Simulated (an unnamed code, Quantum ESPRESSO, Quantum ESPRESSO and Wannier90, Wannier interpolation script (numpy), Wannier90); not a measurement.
## Spin Hall response of free-standing triangular W monolayer, spacing 2.74 A

Wanted: a Wannier model of free-standing triangular W monolayer, spacing 2.74 A with spin–orbit coupling and its spin Hall conductivity.

Calculated with Quantum ESPRESSO and Wannier90; PBE, plane waves, spinors with spin–orbit coupling; Wannier interpolation.

## (1) Set-up

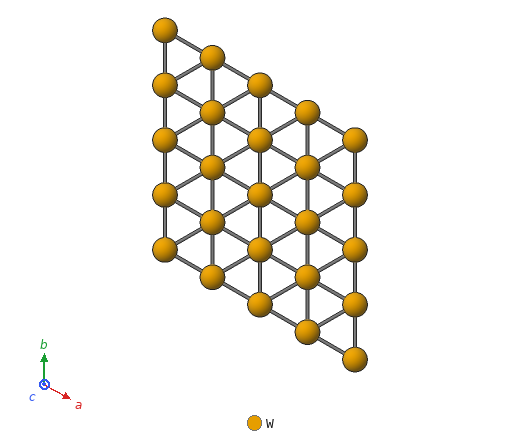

Start, viewed from above; tungsten orange. 4×4×1 cells are drawn. Some periodic images of atoms are drawn too.

The cell holds 1 atom: 1 W. Its edges and angles: a = 2.740 Å, b = 2.740 Å, c = 14.000 Å, α = 90.0°, β = 90.0°, γ = 120.0°. model lattice. Vacuum lies along c.

 

## (2) The state with spin–orbit coupling

Without spin–orbit coupling the anomalous Hall conductivity of a collinear magnet vanishes, so the run uses two-component states. It also sets the energy scale for the windows of the Wannier step. With the coupling on, the direction of the moments lowers the symmetry and decides which components may be finite.

Starting order: parallel moments, majority spin along (0.00, 0.00, 1.00).

scf.in

```
&control
  calculation = 'scf', prefix = 'w', outdir = './tmp', pseudo_dir = './pseudo'
/
&system
  ibrav = 0, nat = 1, ntyp = 1
  ecutwfc = 63
  occupations = 'smearing', smearing = 'fd', degauss = 0.003675
  nbnd = 29
  noncolin = .true., lspinorb = .true.
  starting_magnetization(1) = 0.107, angle1(1) = 0.0000, angle2(1) = 0.0000
/
&electrons
  conv_thr = 1e-09, mixing_beta = 0.7, mixing_mode = 'TF', electron_maxstep = 100
/
CELL_PARAMETERS angstrom
 2.74000000 0.00000000 0.00000000
 -1.37000000 2.37291000 0.00000000
 0.00000000 0.00000000 14.00000000
ATOMIC_SPECIES
 W 1.0 W.upf
ATOMIC_POSITIONS crystal
 W 0.00000000 0.00000000 0.50000000
K_POINTS automatic
 9 9 1 0 0 0
```

Run with:

```
$ OMP_NUM_THREADS=1 mpirun -n 2 pw.x -nk 2 -in scf.in > scf.out
```

The program printed:

```text
[excerpt: banner, timings and solver notes left out]
Program PWSCF v.7.5 starts
     bravais-lattice index     =            0
     lattice parameter (alat)  =       5.1778  a.u.
     unit-cell volume          =     614.2660 (a.u.)^3
     number of atoms/cell      =            1
     number of atomic types    =            1
     number of electrons       =        14.00
     number of Kohn-Sham states=           29
     kinetic-energy cutoff     =      63.0000  Ry
     charge density cutoff     =     252.0000  Ry
     scf convergence threshold =      1.0E-09
     mixing beta               =       0.7000
     number of iterations used =            8  TF        mixing
     Exchange-correlation= PBE
                           (   1   4   3   4   0   0   0)
     Noncollinear calculation with spin-orbit
     celldm(1)=   5.177850  celldm(2)=   0.000000  celldm(3)=   0.000000
     celldm(4)=   0.000000  celldm(5)=   0.000000  celldm(6)=   0.000000
     crystal axes: (cart. coord. in units of alat)
               a(1) = (   1.000000   0.000000   0.000000 )
               a(2) = (  -0.500000   0.866026   0.000000 )
               a(3) = (   0.000000   0.000000   5.109489 )
     reciprocal axes: (cart. coord. in units 2 pi/alat)
               b(1) = (  1.000000  0.577350 -0.000000 )
               b(2) = (  0.000000  1.154700  0.000000 )
               b(3) = (  0.000000 -0.000000  0.195714 )
     PseudoPot. # 1 for W  read from file:
     ./pseudo/W.upf
     Pseudo is Norm-conserving + core correction, Zval = 14.0
     Generated using ONCVPSP code by D. R. Hamann
     atomic species   valence    mass     pseudopotential
     W                14.00     1.00000     W ( 1.00)
     24 Sym. Ops., with inversion, found
   Cartesian axes
     site n.     atom                  positions (alat units)
         1        W      tau(   1) = (   0.0000000   0.0000000   2.5547445  )
     number of k points=    12  Fermi-Dirac smearing, width (Ry)=  0.0037
                       cart. coord. in units 2pi/alat
        k(    1) = (   0.0000000   0.0000000   0.0000000), wk =   0.0123457
        k(    2) = (   0.0000000   0.1283000   0.0000000), wk =   0.0740741
        k(    3) = (   0.0000000   0.2566001   0.0000000), wk =   0.0740741
        k(    4) = (   0.0000000   0.3849001   0.0000000), wk =   0.0740741
        k(    5) = (   0.0000000   0.5132002   0.0000000), wk =   0.0740741
        k(    6) = (   0.1111111   0.1924501   0.0000000), wk =   0.0740741
        k(    7) = (   0.1111111   0.3207501   0.0000000), wk =   0.1481481
        k(    8) = (   0.1111111   0.4490501   0.0000000), wk =   0.1481481
[... cut ...]
          k = 0.1111 0.5774 0.0000 (  5148 PWs)   bands (ev):
   -74.0303 -74.0287 -45.5633 -45.5631 -36.1308 -36.1308 -35.5626 -35.5624
    -4.3136  -4.3118  -2.7195  -2.7169   0.5685   0.5749   1.1715   1.1716
     1.5393   1.5408   6.4471   6.4488   7.3137   7.3192   9.0939   9.0972
    10.3843  10.3872  10.6853  10.6877  11.4275
          k = 0.2222 0.3849 0.0000 (  5177 PWs)   bands (ev):
   -74.0457 -74.0441 -45.5247 -45.5245 -35.9739 -35.9736 -35.5983 -35.5982
    -2.5293  -2.5275  -2.3177  -2.3176  -2.0919  -2.0914   0.1160   0.1227
     0.8919   0.8932   5.4952   5.4965   6.2774   6.2815   8.2337   8.2357
     9.6535   9.6561   9.8293   9.8306  11.5955
          k = 0.2222 0.5132 0.0000 (  5179 PWs)   bands (ev):
   -74.0258 -74.0242 -45.5710 -45.5708 -36.0419 -36.0416 -35.7109 -35.7104
    -2.8551  -2.8533  -2.2206  -2.2181  -0.4815  -0.4802  -0.0548  -0.0538
     0.8443   0.8519   7.3469   7.3487   8.0368   8.0417   8.8757   8.8789
    10.5928  10.5947  11.1922  11.1949  11.5488
          k = 0.3333 0.5774 0.0000 (  5172 PWs)   bands (ev):
   -74.0189 -74.0173 -45.5859 -45.5858 -35.9796 -35.9781 -35.8442 -35.8425
    -1.5308  -1.5284  -1.4920  -1.4902  -1.4762  -1.4758  -1.0184  -1.0180
     1.0089   1.0171   7.6503   7.6533   8.9939   8.9969   9.3383   9.3422
     9.5967   9.5978  11.9670  11.9703  12.0422
     the Fermi energy is    -0.4036 ev
!    total energy              =    -151.78718958 Ry
     estimated scf accuracy    <          7.5E-10 Ry
     smearing contrib. (-TS)   =      -0.00147405 Ry
     internal energy E=F+TS    =    -151.78571552 Ry
     The total energy is F=E-TS. E is the sum of the following terms:
     one-electron contribution =    -379.68230236 Ry
     hartree contribution      =     186.49660868 Ry
     xc contribution           =     -32.98106668 Ry
     ewald contribution        =      74.38104484 Ry
     total magnetization       =     0.00    -0.00    -0.01 Bohr mag/cell
     absolute magnetization    =     0.01 Bohr mag/cell
     convergence has been achieved in  37 iterations
     XML data file, charge density, pseudopotentials, collected wavefunctions
     Called by init_run:
     Called by electrons:
     Called by c_bands:
     Called by *egterg:
     Called by h_psi:
                                        0.00s GPU  (    1108 calls)
     General routines
     Parallel routines
=------------------------------------------------------------------------------=
   JOB DONE.
=------------------------------------------------------------------------------=
=------------------------------------------------------------------------------=
   JOB DONE.
=------------------------------------------------------------------------------=
```

Elapsed: 2 min, on 2 MPI ranks of Arm Neoverse V2, shared host; 4.1 min of CPU time.

This step gave:

| Item | Value |
| --- | --- |
| Fermi energy | -0.4036 eV |
| magnetization | 0, 0, -0.01 μB |
| absolute magnetization | 0.01 μB |

Spin moment in the sphere by atom:

```
atom  x (μB)  y (μB)   z (μB)    size
  W1  0.0000  0.0000  -0.0029  0.0029
```

The moments are lost.

## (3) Reference path

A path that lies mostly off the mesh serves as the test of the interpolation.

bands.in

```
&control
  calculation = 'bands', prefix = 'w', outdir = './tmp', pseudo_dir = './pseudo', verbosity = 'low'
/
&system
  ibrav = 0, nat = 1, ntyp = 1
  ecutwfc = 63
  occupations = 'smearing', smearing = 'fd', degauss = 0.003675
  nbnd = 29
  noncolin = .true., lspinorb = .true.
  starting_magnetization(1) = 0.107, angle1(1) = 0.0000, angle2(1) = 0.0000
/
&electrons
  conv_thr = 1e-09, mixing_beta = 0.7, mixing_mode = 'TF', electron_maxstep = 100, diago_full_acc = .true.
/
CELL_PARAMETERS angstrom
 2.74000000 0.00000000 0.00000000
 -1.37000000 2.37291000 0.00000000
 0.00000000 0.00000000 14.00000000
ATOMIC_SPECIES
 W 1.0 W.upf
ATOMIC_POSITIONS crystal
 W 0.00000000 0.00000000 0.50000000
K_POINTS crystal_b
4
 0.00000000 0.00000000 0.00000000 10
 0.49999997 0.00000004 0.00000000 10
 0.33333331 0.33333340 0.00000000 10
 0.00000000 0.00000000 0.00000000 10
```

Run with:

```
$ OMP_NUM_THREADS=1 mpirun -n 2 pw.x -nk 2 -in bands.in > bands.out
```

The program printed:

```text
[excerpt: banner, timings and solver notes left out]
[banner, memory and clock lines left out]
     bravais-lattice index     =            0
     lattice parameter (alat)  =       5.1778  a.u.
     unit-cell volume          =     614.2660 (a.u.)^3
     number of atoms/cell      =            1
     number of atomic types    =            1
     number of electrons       =        14.00
     number of Kohn-Sham states=           29
     kinetic-energy cutoff     =      63.0000  Ry
     charge density cutoff     =     252.0000  Ry
     Exchange-correlation= PBE
[...]
-0.0615  -0.0602   2.8777   2.8801   3.3002   3.3027   4.5202   4.5221
     5.4086   5.4108   6.2844   6.2858   8.7891
          k = 0.0000 0.0000 0.0000 (  5239 PWs)   bands (ev):
   -74.1502 -74.1487 -45.2799 -45.2796 -35.6458 -35.6443 -34.9167 -34.9153
    -7.0617  -7.0595  -1.9758  -1.9688  -0.7687  -0.7671  -0.0884  -0.0867
     0.0270   0.0319   2.8892   2.8915   3.3367   3.3390   4.4359   4.4377
     5.2489   5.2510   6.2032   6.2046   8.6463
     XML data file, pseudopotentials, collected wavefunctions
                                        0.00s GPU  (    1546 calls)
                                        0.00s GPU  (    1546 calls)
```

The job ended after 89 s (2 MPI ranks; 3 min of CPU time).

## (4) Non-self-consistent run

This interface needs every point of a uniform mesh, without symmetry, and many empty states for the outer window.

nscf.in

```
&control
  calculation = 'nscf', prefix = 'w', outdir = './tmp', pseudo_dir = './pseudo', verbosity = 'low'
/
&system
  ibrav = 0, nat = 1, ntyp = 1
  ecutwfc = 63
  occupations = 'smearing', smearing = 'fd', degauss = 0.003675
  nbnd = 89
  noncolin = .true., lspinorb = .true.
  starting_magnetization(1) = 0.107, angle1(1) = 0.0000, angle2(1) = 0.0000
  nosym = .true., noinv = .true.
/
&electrons
  conv_thr = 1e-09, mixing_beta = 0.7, mixing_mode = 'TF', electron_maxstep = 100, diago_full_acc = .true.
/
CELL_PARAMETERS angstrom
 2.74000000 0.00000000 0.00000000
 -1.37000000 2.37291000 0.00000000
 0.00000000 0.00000000 14.00000000
ATOMIC_SPECIES
 W 1.0 W.upf
ATOMIC_POSITIONS crystal
 W 0.00000000 0.00000000 0.50000000
K_POINTS crystal
36
 0.0000000000 0.0000000000 0.0000000000 0.02777778
 0.0000000000 0.1666666667 0.0000000000 0.02777778
 0.0000000000 0.3333333333 0.0000000000 0.02777778
 ... (the rest of the uniform mesh)
```

Run with:

```
$ OMP_NUM_THREADS=1 mpirun -n 2 pw.x -nk 2 -in nscf.in > nscf.out
```

The program printed:

```text
[excerpt: banner, timings and solver notes left out]
[banner, memory and clock lines left out]
     bravais-lattice index     =            0
     lattice parameter (alat)  =       5.1778  a.u.
     unit-cell volume          =     614.2660 (a.u.)^3
     number of atoms/cell      =            1
     number of atomic types    =            1
     number of electrons       =        14.00
     number of Kohn-Sham states=           89
     kinetic-energy cutoff     =      63.0000  Ry
     charge density cutoff     =     252.0000  Ry
[...]
22.0503  22.0529  22.8480  22.8503  23.0171  23.0193  23.5144  23.5163
    25.2802  25.2821  25.5267  25.5287  25.8839  25.8859  26.4038  26.4069
    27.8130  27.8158  28.5747  28.5774  29.4069  29.4095  29.9803  29.9848
    30.0130  30.0157  31.3820  31.3838  31.4159  31.4166  31.7796  31.7798
    32.3377
     the Fermi energy is    -0.3163 ev
     (compare with:    -0.4036 eV, computed in scf)
     XML data file, pseudopotentials, collected wavefunctions
                                        0.00s GPU  (    1849 calls)
                                        0.00s GPU  (    1849 calls)
```

Run time: 6.7 min. Hardware: 2 MPI ranks.

## (5) Overlaps, projections and spin matrices

Overlaps between neighbouring points give spreads and the position operator; the spin matrices serve the spin current.

pw2wan.in

```
&inputpp
  outdir = './tmp', prefix = 'w', seedname = 'w'
  write_mmn = .true., write_amn = .true., write_spn = .true., spn_formatted = .true.
/
```

Run with:

```
$ OMP_NUM_THREADS=1 mpirun -n 2 pw2wannier90.x -in pw2wan.in > pw2wannier90.out
```

The program printed:

```text
[excerpt: banner, timings and solver notes left out]
[banner, memory and clock lines left out]
     Reading nscf_save data
     ./tmp/w.save/
     IMPORTANT: XC functional enforced from input :
     Exchange-correlation= PBE
                           (   1   4   3   4   0   0   0)
     Any further DFT definition will be discarded
     Please, verify this is what you really want
     Reading collected, re-writing distributed wavefunctions
      Spin CASE ( non-collinear )
  Wannier mode is: standalone
  -----------------
  *** Reading nnkp
  -----------------
[...]
0.000000    0.000000    2.554745  1  1  1    1.000000
[... cut ...]
  *** Compute  A projections
  Number of local k points =       36
  AMN calculated
  ---------------
  *** Compute  M
  ---------------
  Number of local k points =       36
  MMN calculated
  ------------------
  *** Compute  Spin
  ------------------
  Number of local k points =       36
  SPIN calculated
  *** Orbital terms are not computed
  *** SHC terms are not computed
  ----------------
  *** Write bands
  ----------------
  *** Plot info is not printed
  *** Parity info is not printed
  ------------
  *** Stop pp
  ------------
     Internal routines:
     Internal routines:
```

Elapsed: 42 s, on 2 MPI ranks.

## (6) Wannier90

The subspace is chosen for smoothness across the zone with the frozen states kept; with no localisation steps the functions are the projections of the trial orbitals on that subspace.

w.win

```
num_wann = 18
num_bands = 81
exclude_bands = 1-8
dis_win_max = 30.81
dis_froz_max = 2.6
dis_num_iter = 100
dis_conv_tol = 1e-7
dis_mix_ratio = 0.8
num_iter = 0
conv_tol = 1e-6
conv_window = 4
num_print_cycles = 50
guiding_centres = true
spinors = true
spn_formatted = true
write_u_matrices = true
begin projections
f=0.000000,0.000000,0.500000:s;p;d
end projections
begin unit_cell_cart
ang
 2.74000000 0.00000000 0.00000000
 -1.37000000 2.37291000 0.00000000
 0.00000000 0.00000000 14.00000000
end unit_cell_cart
begin atoms_frac
W 0.00000000 0.00000000 0.50000000
end atoms_frac
mp_grid = 6 6 1
begin kpoints
 0.0000000000 0.0000000000 0.0000000000
 0.0000000000 0.1666666667 0.0000000000
 0.0000000000 0.3333333333 0.0000000000
 ... (the rest of the uniform mesh)
end kpoints
```

Run with:

```
$ OMP_NUM_THREADS=1 mpirun -n 2 wannier90.x w > wannier90.out
```

The program printed:

```text
[excerpt: banners, tables of k-points and intermediate centres left out]
                                    SYSTEM
                                    ------
                              Lattice Vectors (Ang)
                    a_1     2.740000   0.000000   0.000000
                    a_2    -1.370000   2.372910   0.000000
                    a_3     0.000000   0.000000  14.000000
                   Unit Cell Volume:      91.02483  (Ang^3)
                        Reciprocal-Space Vectors (Ang^-1)
                    b_1     2.293133   1.323941  -0.000000
                    b_2     0.000000   2.647882   0.000000
                    b_3     0.000000  -0.000000   0.448799
 *----------------------------------------------------------------------------*
 |   Site       Fractional Coordinate          Cartesian Coordinate (Ang)     |
 +----------------------------------------------------------------------------+
 | w    1   0.00000   0.00000   0.50000   |    0.00000   0.00000   7.00000    |
 *----------------------------------------------------------------------------*
                                ------------
                                K-POINT GRID
                                ------------
[... cut ...]
 Final State
  WF centre and spread    1  ( -0.000000,  0.000000,  7.000000 )     2.29430600
  WF centre and spread    2  ( -0.000000, -0.000000,  7.000000 )     2.29427645
  WF centre and spread    3  (  0.000000, -0.000000,  7.000000 )     2.55170526
  WF centre and spread    4  (  0.000000,  0.000000,  7.000000 )     2.55158302
  WF centre and spread    5  ( -0.000000,  0.000000,  7.000000 )     2.79944374
  WF centre and spread    6  ( -0.000000,  0.000000,  7.000000 )     2.79941458
  WF centre and spread    7  ( -0.000000,  0.000000,  7.000000 )     2.79945422
  WF centre and spread    8  ( -0.000000, -0.000000,  7.000000 )     2.79942503
  WF centre and spread    9  ( -0.000000,  0.000000,  7.000000 )     1.32027251
  WF centre and spread   10  ( -0.000000, -0.000000,  7.000000 )     1.32004459
  WF centre and spread   11  (  0.000000, -0.000000,  7.000000 )     1.30768274
  WF centre and spread   12  ( -0.000000,  0.000000,  7.000000 )     1.30784068
  WF centre and spread   13  (  0.000000, -0.000000,  7.000000 )     1.30768283
  WF centre and spread   14  (  0.000000,  0.000000,  7.000000 )     1.30784078
  WF centre and spread   15  ( -0.000000,  0.000000,  7.000000 )     1.02236743
  WF centre and spread   16  ( -0.000000, -0.000000,  7.000000 )     1.02240430
  WF centre and spread   17  ( -0.000000,  0.000000,  7.000000 )     1.02236765
  WF centre and spread   18  (  0.000000, -0.000000,  7.000000 )     1.02240452
  Sum of centres and spreads ( -0.000000,  0.000000,126.000000 )    32.85051633
         Spreads (Ang^2)       Omega I      =    19.679984474
        ================       Omega D      =     0.001026003
                               Omega OD     =    13.169505855
    Final Spread (Ang^2)       Omega Total  =    32.850516332
 Writing checkpoint file w.chk... done
 *---------------------------------------------------------------------------*
 |                               PLOTTING                                    |
 *---------------------------------------------------------------------------*
 *===========================================================================*
 *===========================================================================*
 All done: wannier90 exiting
```

Wannier90's subspace iteration was stopped at its cap, which is common practice; the check of the interpolation is the first test of the model.

Numbers from this step:

```
gauge-invariant spread : 19.68 Å²
diagonal spread        : 0.001026 Å²
off-diagonal spread    : 13.17 Å²
total spread           : 32.85 Å²
```

[end of part 1 of 3]

[Logs and program files are shortened in this print: banners, set-up blocks, solver, clock and traceback lines can be left out without a mark of their own.]

[Logs are printed without paths, hosts, clocks, repeated set-up lines and the standing remarks that a program may print on its own settings, such as how far it seeks lower states.]

[Hosts, paths, dates, database ids (printed as entryN), source tags and the programs' standing remarks are cut or masked in the printed files.]

[Where a cell is said to come from a database of computed structures, the database is the Materials Project.]

[Lattice constants of own cells that a recipe calls measured were typed without a cited source.]
